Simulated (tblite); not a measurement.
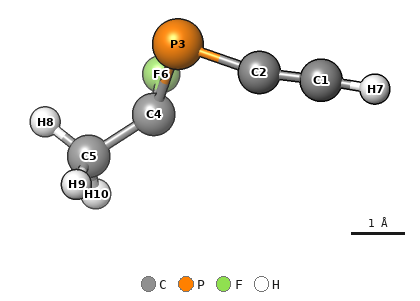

Fig. 1: The structure as given in the input (ball-and-stick view, seen at a tilt; atoms are numbered from 1 in the order of the input). Bond lengths as drawn: C–C 1.21 to 1.48 Å, C–F 1.42 Å, C–H 1.05 to 1.09 Å and C–P 1.74 to 1.79 Å.

C4H4FP: saddle-point search

System: C4H4FP.
Method: GFN2-xTB saddle search (eigenvector following) and harmonic vibrations, gas phase (tblite 0.8.0).

**What the program printed**
```
step      E/eV     max force
  0    -480.67425   0.8690
  1    -480.72912   0.6358
  2    -480.72191   0.5813
  3    -480.65194   0.5005
  4    -480.57573   2.2799
  5    -480.66703   0.8402
  6    -480.65159   0.4657
  7    -480.64530   0.4732
  8    -480.63713   0.4758
  9    -480.62645   0.4776
 10    -480.61353   0.4762
 11    -480.58872   0.4621
 12    -480.54639   0.4353
 13    -480.48122   0.3958
 14    -480.39497   0.3421
 15    -480.32405   0.3133
 16    -480.35242   0.4359
 17    -480.40395   0.7510
 18    -480.37155   0.2575
 19    -480.39871   0.2683
 20    -480.42116   0.3273
 21    -480.44090   0.2496
 22    -480.46249   0.4434
 23    -480.45039   0.1607
 24    -480.46190   0.1886
 25    -480.47164   0.2099
 26    -480.48064   0.1450
 27    -480.48872   0.2738
 28    -480.48438   0.0851
 29    -480.48865   0.1051
 30    -480.49157   0.1141
 31    -480.49316   0.0681
 32    -480.49357   0.0547
 33    -480.49360   0.0044
 34    -480.49360   0.0064
 35    -480.49360   0.0000
lowest wavenumbers (cm-1): -296.8 106.1 115.5 166.1 254.9 263.7
```

**Trajectory as extended XYZ (Å, eV, eV/Å), 12 frames, from step=0 to step=35**
```
10
Properties=species:S:1:pos:R:3:forces:R:3 step=0 energy=-480.67425
C     2.9755    1.0867    0.2841   -0.0040  -0.0020  -0.0100
C     1.9141    0.6653    0.6815    0.1770  -0.8360   0.1580
P     0.3207    0.4667    1.3449    0.0630   0.7470  -0.2860
C    -0.6102    0.0251   -0.1192   -0.3800   0.7100   0.0250
C    -1.5976   -1.0421   -0.4158    0.5200  -0.4150  -0.1990
F    -1.3197    1.2560   -0.1759   -0.3820  -0.2210   0.3040
H     3.8776    1.4514   -0.1134    0.0030  -0.0010   0.0060
H    -2.4620   -0.9415    0.2453    0.0160   0.0030  -0.0160
H    -1.1512   -2.0264   -0.2875   -0.0110   0.0140   0.0020
H    -1.9470   -0.9414   -1.4441   -0.0030   0.0030   0.0160
10
Properties=species:S:1:pos:R:3:forces:R:3 step=3 energy=-480.65194
C     3.0409    1.1520    0.3678    0.0860  -0.0070  -0.0110
C     2.0434    0.5366    0.6777    0.0280  -0.3530  -0.0660
P     0.3722    0.5186    1.1527   -0.0040   0.3420  -0.1280
C    -0.5762   -0.0464   -0.2369   -0.3760   0.2490   0.2170
C    -1.6536   -1.0798   -0.4005    0.0650  -0.0080  -0.0810
F    -1.2607    1.2008   -0.3089   -0.4500  -0.0100   0.0460
H     3.9185    1.6470    0.0595    0.0210  -0.1910   0.0200
H    -2.3903   -0.9091    0.4048    0.1920  -0.1870  -0.2510
H    -1.3095   -2.1126   -0.3679    0.1570   0.2130   0.0400
H    -2.1849   -0.9073   -1.3484    0.2820  -0.0470   0.2150
10
Properties=species:S:1:pos:R:3:forces:R:3 step=6 energy=-480.65159
C     3.0282    1.1574    0.3677    0.0580  -0.0730  -0.0010
C     2.0432    0.5206    0.6778    0.0610  -0.2820  -0.0610
P     0.3730    0.5127    1.1571    0.0120   0.3390  -0.1230
C    -0.5735   -0.0463   -0.2347   -0.3170   0.2550   0.2160
C    -1.6493   -1.0777   -0.4004    0.0750  -0.0060  -0.0560
F    -1.2533    1.2011   -0.3140   -0.4630   0.0060   0.0500
H     3.9052    1.6494    0.0544    0.0340  -0.1750   0.0150
H    -2.3844   -0.9039    0.4016    0.1160  -0.1720  -0.1830
H    -1.3127   -2.1108   -0.3633    0.1990   0.1590   0.0260
H    -2.1764   -0.9025   -1.3461    0.2250  -0.0500   0.1170
10
Properties=species:S:1:pos:R:3:forces:R:3 step=9 energy=-480.62645
C     2.9958    1.1566    0.3654    0.0270  -0.1590   0.0050
C     2.0479    0.4660    0.6827    0.1050  -0.1160  -0.0550
P     0.3809    0.4832    1.1731    0.0140   0.3280  -0.1020
C    -0.5629   -0.0450   -0.2303   -0.2270   0.2460   0.2030
C    -1.6408   -1.0685   -0.3993    0.0790  -0.0070  -0.0260
F    -1.2213    1.2077   -0.3310   -0.4700   0.0210   0.0820
H     3.8489    1.6790    0.0369    0.0730  -0.1850   0.0100
H    -2.3782   -0.8801    0.3920    0.0150  -0.1530  -0.1020
H    -1.3160   -2.1019   -0.3420    0.2390   0.0830   0.0000
H    -2.1543   -0.8969   -1.3475    0.1460  -0.0570  -0.0150
10
Properties=species:S:1:pos:R:3:forces:R:3 step=12 energy=-480.54639
C     2.9892    1.1735    0.3626    0.0380  -0.1550  -0.0100
C     2.0750    0.4280    0.6569    0.0460  -0.0400  -0.0400
P     0.4137    0.4093    1.1717    0.0040   0.3010  -0.0720
C    -0.5474   -0.0695   -0.2417   -0.1980   0.2300   0.1870
C    -1.6547   -1.0623   -0.4015    0.0670  -0.0180  -0.0070
F    -1.1801    1.2028   -0.2995   -0.4230   0.0270   0.0990
H     3.8105    1.7532    0.0485    0.0930  -0.2110  -0.0060
H    -2.4096   -0.8087    0.3548    0.0110  -0.1670  -0.1020
H    -1.3646   -2.1009   -0.2784    0.2290   0.0890  -0.0230
H    -2.1319   -0.9255   -1.3733    0.1330  -0.0570  -0.0260
10
Properties=species:S:1:pos:R:3:forces:R:3 step=15 energy=-480.32405
C     2.9223    1.2278    0.3279    0.0190  -0.1150  -0.0030
C     2.0657    0.4318    0.6571   -0.0830  -0.0210  -0.0020
P     0.4406    0.2018    1.2382   -0.0150   0.2560  -0.1800
C    -0.4648   -0.1619   -0.2768   -0.2170   0.1640   0.1290
C    -1.6755   -1.0384   -0.4145    0.0190   0.0010   0.0240
F    -0.9839    1.1964   -0.1604   -0.1950  -0.0830   0.1560
H     3.6951    1.8543   -0.0151    0.1040  -0.1460  -0.0110
H    -2.4699   -0.6402    0.2349    0.1160  -0.1890  -0.1350
H    -1.4814   -2.0780   -0.1493    0.1390   0.1700  -0.0710
H    -2.0483   -0.9936   -1.4420    0.1120  -0.0380   0.0930
10
Properties=species:S:1:pos:R:3:forces:R:3 step=19 energy=-480.39871
C     2.9456    1.2224    0.3369   -0.0990  -0.1200   0.0230
C     1.9843    0.5459    0.6391    0.1170   0.2260  -0.0850
P     0.3377    0.3269    1.1778   -0.0660   0.0640  -0.0320
C    -0.4646   -0.1865   -0.3341   -0.0460   0.0140   0.0130
C    -1.6767   -1.0559   -0.4080    0.0020  -0.0220   0.0210
F    -0.9807    1.2308   -0.1133   -0.0500   0.0430   0.1050
H     3.8111    1.7338    0.0202    0.0190  -0.1500   0.0170
H    -2.4414   -0.7447    0.3114    0.0370  -0.0870  -0.0560
H    -1.4078   -2.0944   -0.2223    0.0560   0.0680  -0.0270
H    -2.1076   -0.9784   -1.4076    0.0280  -0.0370   0.0190
10
Properties=species:S:1:pos:R:3:forces:R:3 step=22 energy=-480.46249
C     2.9588    1.1853    0.3271   -0.2360  -0.1630   0.0660
C     1.9126    0.6564    0.6402    0.3360   0.2570  -0.1330
P     0.2594    0.4485    1.1784   -0.0150   0.0160  -0.0140
C    -0.4869   -0.1417   -0.3285   -0.0300   0.0010   0.0000
C    -1.6505   -1.0681   -0.4087    0.0000  -0.0250   0.0350
F    -1.0633    1.2823   -0.0779   -0.0360   0.0280   0.0490
H     3.8919    1.5622    0.0081   -0.0910  -0.1120   0.0490
H    -2.4131   -0.8666    0.3498    0.0430  -0.0430  -0.0450
H    -1.2946   -2.0920   -0.2980    0.0210   0.0700  -0.0080
H    -2.1142   -0.9664   -1.3904    0.0080  -0.0290   0.0020
10
Properties=species:S:1:pos:R:3:forces:R:3 step=25 energy=-480.47164
C     2.9663    1.1768    0.3311   -0.1110  -0.0820   0.0280
C     1.9019    0.6841    0.6311    0.1470   0.1330  -0.0690
P     0.2463    0.4785    1.1665   -0.0130   0.0170  -0.0080
C    -0.4938   -0.1339   -0.3337   -0.0210   0.0130  -0.0020
C    -1.6471   -1.0723   -0.4053    0.0020  -0.0140   0.0130
F    -1.0840    1.2907   -0.0886   -0.0340   0.0220   0.0430
H     3.9120    1.5266    0.0248   -0.0320  -0.0750   0.0220
H    -2.3960   -0.9002    0.3727    0.0250  -0.0280  -0.0290
H    -1.2724   -2.0915   -0.3238    0.0260   0.0430  -0.0030
H    -2.1332   -0.9589   -1.3749    0.0100  -0.0280   0.0030
10
Properties=species:S:1:pos:R:3:forces:R:3 step=28 energy=-480.48438
C     2.9688    1.1577    0.3259   -0.0490  -0.0360   0.0110
C     1.8785    0.7268    0.6201    0.0550   0.0570  -0.0310
P     0.2251    0.5108    1.1644   -0.0080   0.0120  -0.0040
C    -0.5057   -0.1092   -0.3360   -0.0130   0.0120  -0.0040
C    -1.6354   -1.0738   -0.4075    0.0060  -0.0040   0.0020
F    -1.1225    1.3112   -0.0589   -0.0220   0.0130   0.0270
H     3.9312    1.4611    0.0262   -0.0060  -0.0410   0.0080
H    -2.3844   -0.9328    0.3753    0.0090  -0.0150  -0.0090
H    -1.2267   -2.0802   -0.3352    0.0230   0.0180   0.0010
H    -2.1291   -0.9716   -1.3743    0.0060  -0.0160  -0.0010
10
Properties=species:S:1:pos:R:3:forces:R:3 step=31 energy=-480.49316
C     2.9673    1.1265    0.3177   -0.0510  -0.0220   0.0120
C     1.8435    0.7874    0.6017    0.0600   0.0280  -0.0160
P     0.1939    0.5553    1.1597    0.0000   0.0030   0.0000
C    -0.5245   -0.0686   -0.3430   -0.0060  -0.0020   0.0000
C    -1.6156   -1.0740   -0.4117    0.0040  -0.0030   0.0020
F    -1.1805    1.3439   -0.0093   -0.0020   0.0010   0.0030
H     3.9519    1.3607    0.0286   -0.0160  -0.0100   0.0020
H    -2.3638   -0.9771    0.3779    0.0050  -0.0030  -0.0040
H    -1.1527   -2.0578   -0.3462    0.0010   0.0100  -0.0010
H    -2.1197   -0.9962   -1.3754    0.0040  -0.0010   0.0010
10
Properties=species:S:1:pos:R:3:forces:R:3 step=35 energy=-480.49360
C     2.9608    1.1145    0.3135    0.0000   0.0000   0.0000
C     1.8322    0.8036    0.6067    0.0000   0.0000   0.0000
P     0.1822    0.5715    1.1651    0.0000   0.0000   0.0000
C    -0.5255   -0.0590   -0.3396    0.0000   0.0000   0.0000
C    -1.6068   -1.0735   -0.4125    0.0000   0.0000   0.0000
F    -1.1924    1.3525   -0.0023    0.0000   0.0000   0.0000
H     3.9477    1.3296    0.0193    0.0000   0.0000   0.0000
H    -2.3551   -0.9911    0.3784    0.0000   0.0000   0.0000
H    -1.1311   -2.0514   -0.3531    0.0000   0.0000   0.0000
H    -2.1120   -0.9967   -1.3755    0.0000   0.0000   0.0000
```

This output came from the following input.

**Input file**
```
{"job": {"xc": "GFN2-xTB", "basis": "xTB", "kind": "saddle"}, "charge": 0, "multiplicity": 1}
C      2.975451     1.086737     0.284144
C      1.914085     0.665327     0.681535
P      0.320701     0.466724     1.344861
C     -0.610197     0.025070    -0.119173
C     -1.597644    -1.042090    -0.415765
F     -1.319706     1.256039    -0.175860
H      3.877581     1.451428    -0.113434
H     -2.462035    -0.941470     0.245287
H     -1.151231    -2.026388    -0.287452
H     -1.947005    -0.941378    -1.444144
```

The first line tells a small driver script what to run in tblite; the rest is the geometry in Å.

Launch command:
```bash
OMP_NUM_THREADS=1 python <driver script> task.json out
```

**Results in brief**

| quantity | value |
| --- | --- |
| outcome | converged |
| total energy | −480.4936 eV |
| point group | C1 |
| hardware | 1 CPU thread, shared host |
| wall time | 3.6 s |
| peak memory | 0.2 GiB |

Hardware: one thread of Intel Xeon Platinum 8559C. The machine was shared with other jobs.
